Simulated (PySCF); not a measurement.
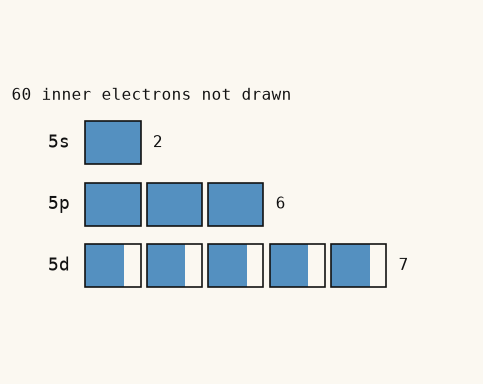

Figure 1. The outer shells of the nominal configuration: a box for each of the 2l + 1 orbitals, shaded by the share of the shell that is filled, with the electron count at the right.

**Atomic calculation for Ir²⁺**

- system: Ir²⁺, configuration 1s2 2s2 2p6 3s2 3p6 3d10 4s2 4p6 4d10 4f14 5s2 5p6 5d7, multiplicity 4.
- method: unrestricted TPSS, jorge-DZP-DKH, spin-free X2C-1e, Gaussian nucleus (PySCF)

Input:
```python
from pyscf import gto, scf, dft, mp, cc
import basis_set_exchange as bse
mol = gto.M(atom="Ir 0 0 0", charge=2, spin=3, symmetry="D2h",
            basis=gto.basis.parse(bse.get_basis("jorge-DZP-DKH", elements=["Ir"], fmt="nwchem", header=False)),
            nucmod="G")
mf = dft.UKS(mol, xc="TPSS").sfx2c1e()
mf.irrep_nelec = {'Ag': (11, 10), 'B1g': (3, 3), 'B2g': (3, 2), 'B3g': (3, 2), 'Au': (1, 1), 'B1u': (6, 6), 'B2u': (6, 6), 'B3u': (6, 6)}
mf.kernel()
```

The script is an equivalent of what the driver set up; the driver started from orbitals of its own, so the log can be shorter than this script's would be, and it computed the properties (radii, ⟨L²⟩, response) afterwards. It held the occupations shell by shell, which the script's counts by irreducible representation don't always enforce.

Hardware: 1 thread of Arm Neoverse V2, 23 GiB of memory available, shared host.

The run was one of a batch that the task file lists, launched with:
```bash
OMP_NUM_THREADS=1 python <driver script> TASK.json OUT
```

Log (extracts):
```
damping factor = 0
level_shift factor = 0
DIIS = <class 'pyscf.scf.diis.CDIIS'>
diis_start_cycle = 1
diis_space = 10
diis_damp = 0
SCF conv_tol = 1e-09
SCF conv_tol_grad = None
number electrons alpha = 39  beta = 36
XC functionals = TPSS
    J. Tao, J. P. Perdew, V. N. Staroverov, and G. E. Scuseria.,  Phys. Rev. Lett. 91, 146401 (2003)
    J. P. Perdew, J. Tao, V. N. Staroverov, and G. E. Scuseria.,  J. Chem. Phys. 120, 6898 (2004)
    J. Tao, J. P. Perdew, V. N. Staroverov, and G. E. Scuseria.,  Phys. Rev. Lett. 91, 146401 (2003)
    J. P. Perdew, J. Tao, V. N. Staroverov, and G. E. Scuseria.,  J. Chem. Phys. 120, 6898 (2004)
cycle= 1 E= -17687.9579204443  delta_E= -0.0153  |g|= 0.105  |ddm|= 0.178
cycle= 2 E= -17687.95828267  delta_E= -0.000362  |g|= 0.0769  |ddm|= 0.0994
cycle= 3 E= -17687.9592388487  delta_E= -0.000956  |g|= 0.00727  |ddm|= 0.0521
cycle= 4 E= -17687.9592516363  delta_E= -1.28e-05  |g|= 0.000358  |ddm|= 0.00557
cycle= 5 E= -17687.9592516717  delta_E= -3.54e-08  |g|= 2.17e-06  |ddm|= 0.000273
cycle= 6 E= -17687.9592516717  delta_E=    0  |g|= 5.76e-08  |ddm|= 3.23e-06
converged SCF energy = -17687.9592516717  <S^2> = 3.7509841  2S+1 = 4.000492
```

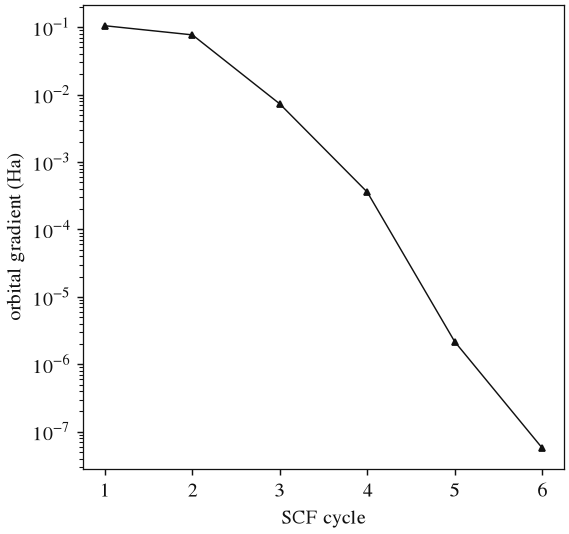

Figure 2. Convergence: orbital gradient against the SCF cycle. The residual falls at every step. It goes from 0.10 to 5.8×10⁻⁸ in 6 steps.

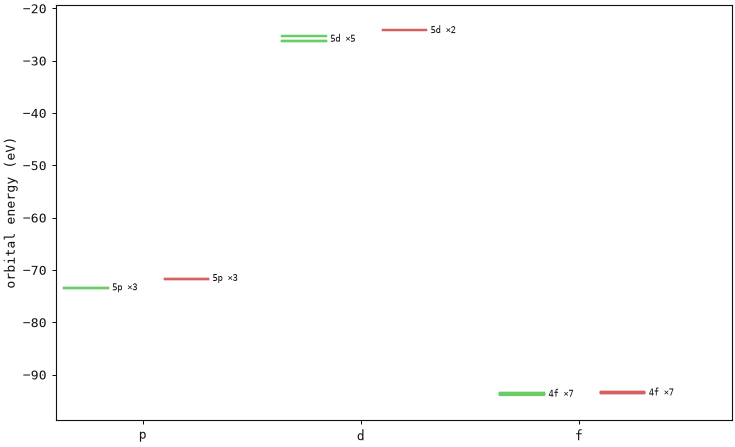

Figure 3. Orbital energies of the mean field, from the top down to −93.9 eV, by angular momentum, α spin at the left of each column and β at the right; ×n counts the orbitals under one label. The highest filled orbital is 5d β at −24.2 eV, the lowest empty one d β at −22.9 eV.

Summary:

- outcome: converged
- total energy: −17687.9593 hartree
- ⟨S²⟩: 3.751
- ⟨L²⟩: 12.01
- SCF iterations: 6
- wall time: 4.7 s
